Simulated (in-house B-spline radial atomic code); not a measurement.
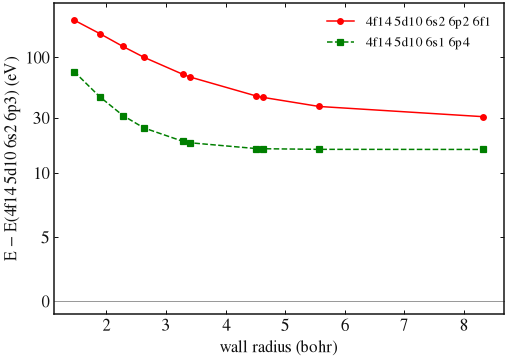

The Rn³⁺ ion in the configuration [Xe] 4f14 5d10 6s2 6p3 (high spin). It is put inside a hard spherical wall of varying radius. Level of theory: scalar-relativistic (spin-free one-electron X2C) Hartree-Fock, spin-polarised, average of configuration, Fermi nucleus, hard spherical wall, basis-set limit. Computed with an in-house B-spline radial code. The plot shows the energy of other fillings against the starting one at the same radius, on a scale that is linear within ±10 eV and logarithmic beyond.

### Which of the fillings is lower at each radius?

Against 4f14 5d10 6s2 6p3: 4f14 5d10 6s2 6p2 6f1 lies 30.7 eV above it at 8.32 bohr and never crosses it, ending at 210.2 eV at 1.46 bohr; 4f14 5d10 6s1 6p4 lies 16.0 eV above it at 8.32 bohr and never crosses it, ending at 75.4 eV at 1.46 bohr. At the tightest wall the lowest of the fillings run is 4f14 5d10 6s2 6p3; others weren't tried.

Run times: 30 timed runs behind this took 0.16 to 0.26 s of wall time each (median 0.22 s), on one thread (processor not recorded).
